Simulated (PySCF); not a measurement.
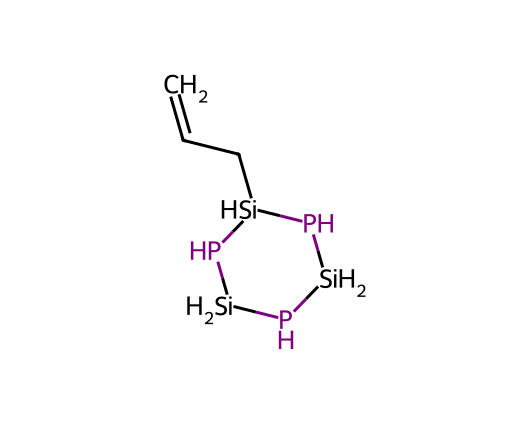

A structural formula.

Question: Transcribe the drawing into SMILES.

Answer: C=CC[SiH]1P[SiH2]P[SiH2]P1

Question: What is the molecular formula?

Answer: C3H13P3Si3.

Question: An optimisation with PBE0-D3(BJ)/def2-SVP gave a structure of which point group?

Answer: C1. Other conformers may differ.

More results for the same structure follow; atom numbers are the same in all pictures, views and colours differ. The geometry was computed by an optimisation with PBE0-D3(BJ)/def2-SVP. No frequency run is at hand to confirm it as a minimum.

**Charges**

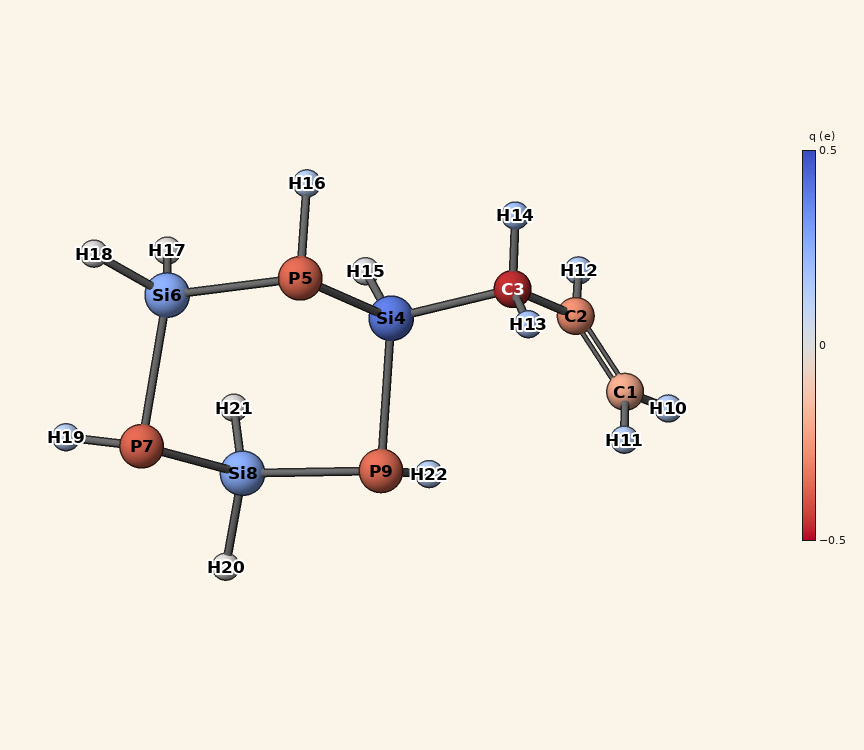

Atoms are coloured by their Mulliken charges. No frequency run is at hand to confirm it as a minimum. Properties computed with PBE0/pcSseg-1 in acetone (IEF-PCM) (PySCF 2.14.0).

Question: Which atom carries the highest charge (most positive or least negative)?

Answer: Si4 (0.38 e).

Question: And the lowest?

Answer: C3 (−0.46 e).

Give the Mulliken charges atom by atom.

```
atom  value (e)
  C1      −0.20
  C2      −0.27
  C3      −0.46
 Si4       0.38
  P5      −0.35
 Si6       0.25
  P7      −0.36
 Si8       0.25
  P9      −0.34
 H10       0.13
 H11       0.13
 H12       0.13
 H13       0.18
 H14       0.18
 H15       0.01
 H16       0.12
 H17      −0.01
 H18      −0.01
 H19       0.12
 H20      −0.01
 H21      −0.01
 H22       0.12
```

**Electronic properties**

No frequency run is at hand to confirm it as a minimum. Method: PBE0/pcSseg-1 in tetrahydrofuran (IEF-PCM) (PySCF 2.14.0).

What does the calculation give?

- dipole moment: 3.57 D
- HOMO energy (Kohn–Sham orbital): −7.15 eV
- LUMO energy (Kohn–Sham orbital): −0.37 eV
- HOMO–LUMO gap: 6.78 eV

**NMR shielding**

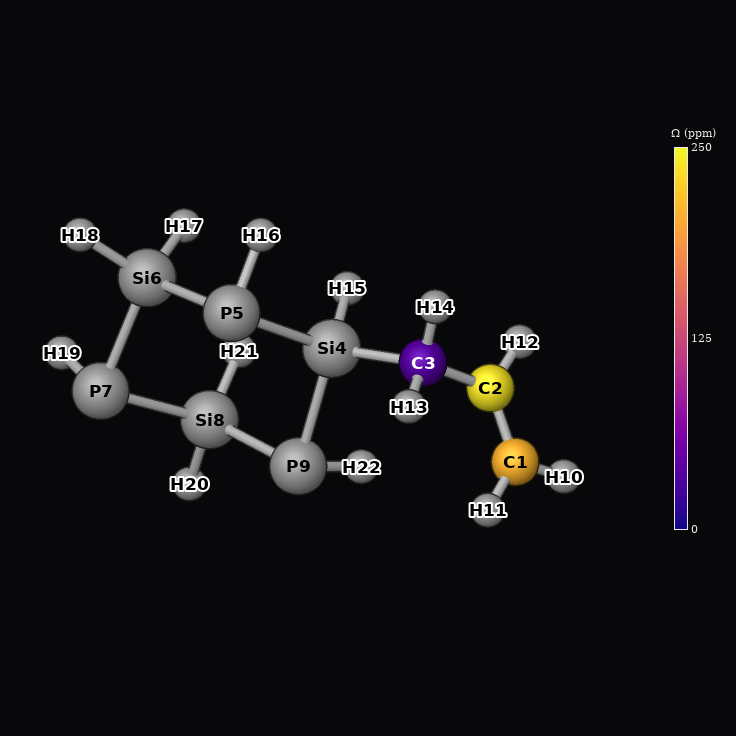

The C atoms are coloured by the span of their shielding tensor. No frequency run is at hand to confirm it as a minimum. Properties computed with GIAO PBE0/pcSseg-1 NMR shielding, non-relativistic, IEF-PCM tetrahydrofuran (PySCF 2.14.0). Principal shieldings σ11 ≤ σ22 ≤ σ33, span Ω = σ33 − σ11, skew κ = 3(σiso − σ22)/Ω.

Question: Which C atom has the most anisotropic shielding?

Answer: C2, with a span of 239 ppm.

Give the shielding tensors of the C atoms.

```csv
atom,σ11,σ22,σ33,σiso,Ω,κ
C1,−52.6,78.9,156.6,60.9,209.2,−0.26
C2,−79.3,46.3,159.8,42.3,239.1,−0.05
C3,137.4,153.9,176.0,155.8,38.6,0.14
```

Shieldings and span in ppm.

**Ring current**

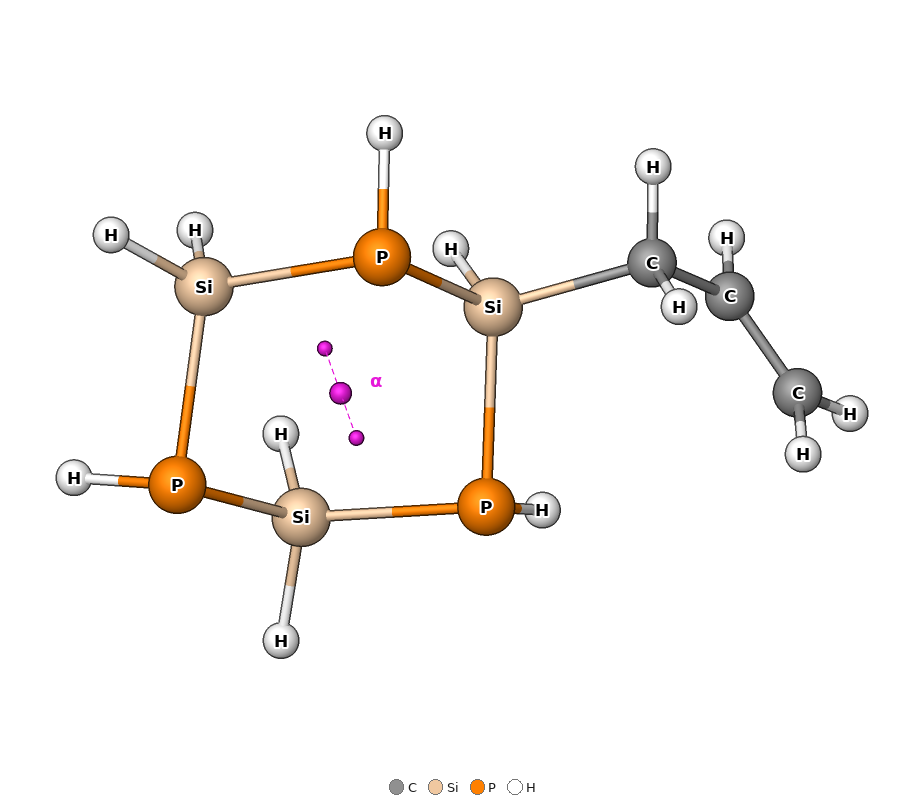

The small points mark where nucleus-independent chemical shifts (NICS) were computed: at the centre of each lettered ring and 1 Å above and below it. No frequency run is at hand to confirm it as a minimum. Properties computed with GIAO PBE0/pcSseg-1 NMR shielding, non-relativistic, IEF-PCM tetrahydrofuran (PySCF 2.14.0).

Give NICS(0), NICS(1) and the out-of-plane component NICS(1)zz for each ring (means of the two sides).

```json
{"ring": "α", "members": "Si3P3", "NICS(0)": "−4.5", "NICS(1)": "−3.3", "NICS(1)zz": "4.4"}
```

Values in ppm.

Question: What do the values say about the ring currents?

Answer: Ring α: weak, as in a non-aromatic ring. NICS is one index among several.

Mulliken values depend strongly on the basis set and can even reverse the polarity of a bond.

Wall-clock times with 22 atoms in the input: PBE0/pcSseg-1 NMR shielding (2 runs), 3.8 to 4.2 min each; PBE0-D3(BJ)/def2-SVP geometry optimisation, 10 min. They ran on one thread (processor not recorded). The times give a sense of scale, and aren't a controlled comparison.
